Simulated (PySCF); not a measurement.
**Run report: B2P2H8, NMR shielding calculation**

- system: B2P2H8
- method: GIAO PBE0/pcSseg-1 NMR shielding, non-relativistic, gas phase (PySCF 2.14.0)

The geometry comes from this level: GFN2-xTB. Figures and captions count atoms from 1; the log counts them from 0 in places.

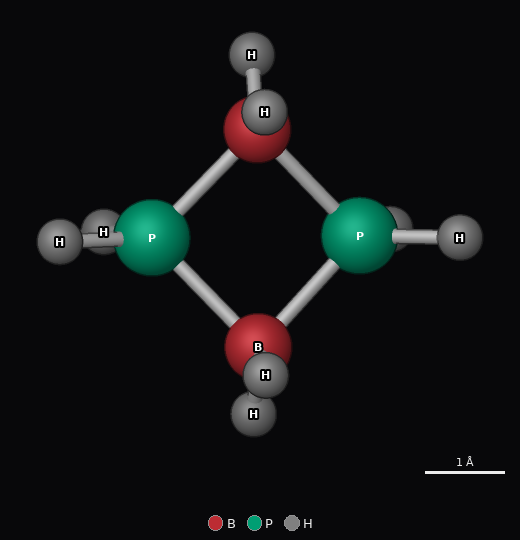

Figure 1. The structure (ball-and-stick view, seen at a tilt).

### Input file
```
{"job": {"kind": "nmr", "xc": "PBE0", "basis": "pcSseg-1"}, "charge": 0, "multiplicity": 1}
B      0.151023    -1.397534    -0.109599
P     -1.296055    -0.146705     0.296585
B     -0.203971     1.363867    -0.294057
P      1.325725     0.165601    -0.074302
H      0.364763    -2.230407     0.701437
H      0.039980    -1.781277    -1.228228
H     -1.622022    -0.100332     1.646279
H     -2.595241    -0.342153    -0.161370
H     -0.390766     1.555795    -1.451328
H     -0.220527     2.323490     0.395773
H      2.455867     0.256581    -0.880230
H      1.992423     0.332389     1.133013
```

The first line tells a small driver script what to run in PySCF; the rest is the geometry in Å.

Launched with:
```bash
OMP_NUM_THREADS=1 python <driver script> task.json out
```

### Output
```
coarse grid: 10384 points
cycle   1  E = -736.7593861884  dE =  3.589e-01  |g| = 3.976e-01  |ddm| = 3.025e+00
cycle   2  E = -736.7508729261  dE =  8.513e-03  |g| = 4.266e-01  |ddm| = 1.061e+00
cycle   3  E = -736.8143433063  dE = -6.347e-02  |g| = 4.331e-02  |ddm| = 5.641e-01
cycle   4  E = -736.8148492698  dE = -5.060e-04  |g| = 1.396e-02  |ddm| = 7.302e-02
cycle   5  E = -736.8149030579  dE = -5.379e-05  |g| = 3.179e-03  |ddm| = 2.245e-02
cycle   6  E = -736.8149058568  dE = -2.799e-06  |g| = 3.551e-04  |ddm| = 4.969e-03
final grid: 89248 points
cycle   7  E = -736.8385546513  dE = -2.914e-05  |g| = 5.954e-03  |ddm| = 3.006e-02
cycle   8  E = -736.8385536808  dE =  9.705e-07  |g| = 6.172e-03  |ddm| = 1.236e-02
cycle   9  E = -736.8385652156  dE = -1.153e-05  |g| = 5.521e-04  |ddm| = 6.858e-03
cycle  10  E = -736.8385653103  dE = -9.465e-08  |g| = 1.326e-04  |ddm| = 9.428e-04
cycle  11  E = -736.8385653152  dE = -4.981e-09  |g| = 1.875e-05  |ddm| = 1.891e-04
cycle  12  E = -736.8385653154  dE = -1.146e-10  |g| = 5.526e-06  |ddm| = 4.651e-05
```

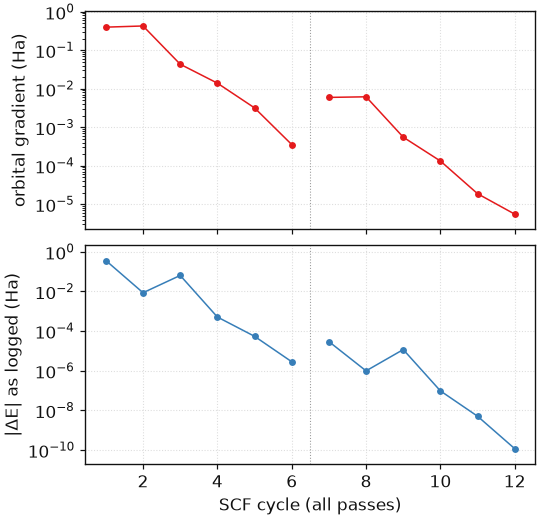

Figure 2. Convergence of the self-consistent field: orbital gradient and size of the energy change against the SCF cycle. The dotted line marks the change from a coarse to the final integration grid. The first 6 cycles use a coarse grid, the final grid takes over at cycle 7, and the field converges after 12 cycles in all.

```
converged SCF energy = -736.8385653154

GIAO shielding tensors (ppm)
atom      isotropic    diamagn.    paramagn.     s11        s22        s33       span
  0 B      138.651     192.512     -53.861    111.416    151.362    153.175     41.759
  1 P      473.143     968.081    -494.938    361.975    523.506    533.947    171.972
  2 B      138.662     192.513     -53.851    111.447    151.394    153.147     41.700
  3 P      473.175     968.082    -494.907    361.838    523.470    534.216    172.378
  4 H       29.467      28.830       0.637     24.990     28.094     35.316     10.326
  5 H       28.782      28.939      -0.157     25.556     28.189     32.602      7.046
  6 H       28.050      30.694      -2.645     24.012     25.891     34.246     10.235
  7 H       27.876      29.714      -1.837     23.173     24.479     35.977     12.804
  8 H       28.783      28.944      -0.161     25.561     28.190     32.599      7.039
  9 H       29.471      28.828       0.642     24.994     28.093     35.324     10.330
 10 H       27.881      29.724      -1.843     23.175     24.493     35.975     12.800
 11 H       28.053      30.687      -2.634     24.010     25.889     34.260     10.251
```

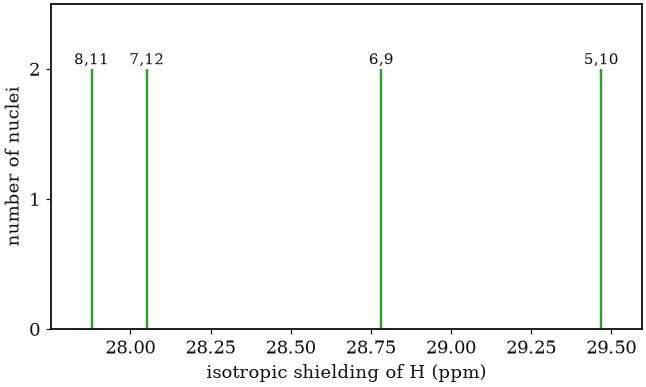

Figure 3. Isotropic shieldings of the hydrogen nuclei in this fixed geometry, labelled by atom number; shielding grows to the right, so chemical shift grows to the left. The least shielded is H8 (27.9 ppm), the most shielded H10 (29.5 ppm).

### Key numbers

```csv
quantity,value
outcome,converged
total energy,−736.838565 hartree
HOMO,−7.78 eV
LUMO,−0.27 eV
dipole moment,0.83 D
"isotropic shielding, B",138.7 ppm
"isotropic shielding, P",473.1 ppm
"isotropic shielding, H",27.9 to 29.5 ppm
hardware,"1 CPU thread, shared host"
wall time,7.2 s
peak memory,0.56 GiB
```

Hardware: one thread of Arm Neoverse V2. The machine was shared with other jobs.
